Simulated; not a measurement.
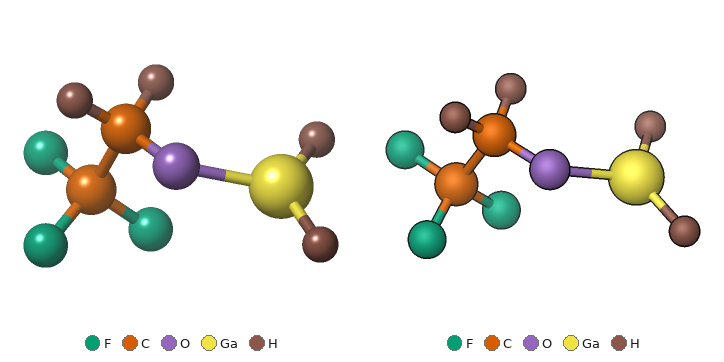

The same structure drawn twice, from different directions.

Question: Give the formula.

Answer: C2H4F3GaO, 11 atoms: 2 carbon, 4 hydrogen, 3 fluorine, 1 gallium and 1 oxygen.

Question: Name functional groups in it.

Answer: Among them: C–F bond.

The parts below concern this one geometry. Atoms keep their numbers from picture to picture. Computed geometry: PBE0-D4/def2-TZVP optimisation.

### Symmetry

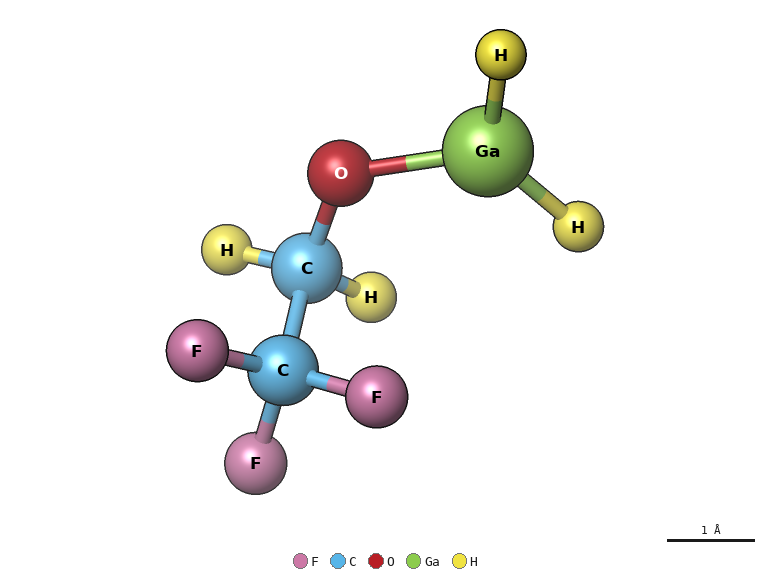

Distant atoms are faded towards the background colour. Masses are those of the most abundant isotopes; constants are for the rigid equilibrium geometry.

Question: What kind of rotor is it, and what are its rotational constants in MHz?

Answer: An asymmetric top (C1): A = 4308, B = 862, C = 838 MHz. Ray's parameter κ is −0.99, close to the prolate limit.

### Vibrations

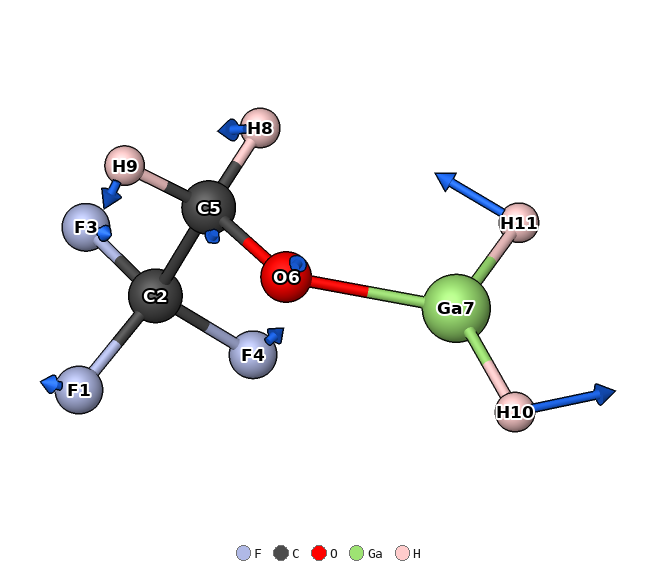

The arrows show one normal mode. Harmonic vibrations computed with RKS PBE0-D4/def2-TZVP at a stationary point of the same level.

Question: What kind of motion is it?

Answer: Mostly H–Ga–O bending.

Question: At what wavenumber does it lie?

Answer: 553 cm⁻¹; it is mode 10 of 27 counted from the lowest.

### Charges

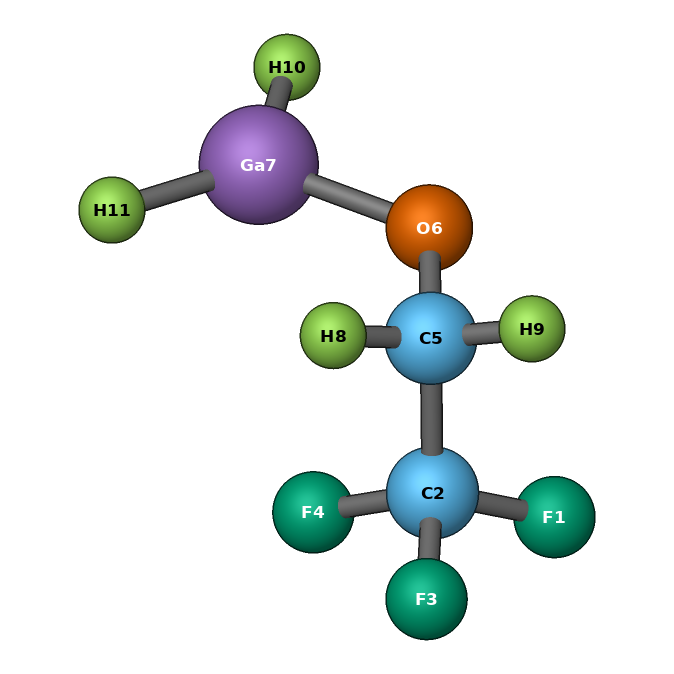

The questions are on Mulliken charges. Properties computed with RKS ωB97M-V/def2-TZVPP.

Give the Mulliken charges atom by atom.

```csv
atom,value (e)
F1,−0.16
C2,0.47
F3,−0.17
F4,−0.19
C5,−0.08
O6,−0.40
Ga7,0.31
H8,0.11
H9,0.12
H10,0.01
H11,−0.02
```

### Electronic properties

Level of theory: RKS ωB97M-V/def2-TZVPP.

What does the calculation give?

- dipole moment: 2.27 D
- HOMO energy (Kohn–Sham orbital): −10.90 eV
- LUMO energy (Kohn–Sham orbital): 0.23 eV
- HOMO–LUMO gap: 11.14 eV
- vertical ionisation energy: 10.83 eV

Mulliken values depend strongly on the basis set and can even reverse the polarity of a bond.

Wall time of the runs with 11 atoms in the input: wB97M-V/def2-TZVPP, 6.5 s on one NVIDIA H100 GPU, with 2 threads; wB97M-V/def2-TZVPP single point, 16 s on 4 threads; PBE0-D4/def2-TZVP relaxation, 2 min on 4 threads; PBE0-D4/def2-TZVP vibrational analysis, 4.6 min on 4 threads. They ran on 2 to 4 threads of AMD EPYC 7R13 or Arm Neoverse V2, plus one NVIDIA H100 GPU for one of the runs. Launch command of the longest: `dft run in.yaml --threads 4 --pin off --events-out ev --progress --plain --max-ram 11315MiB`. The times give a sense of scale, and aren't a controlled comparison. The hosts and some GPUs were shared, so the times are rough. The program was a development build.
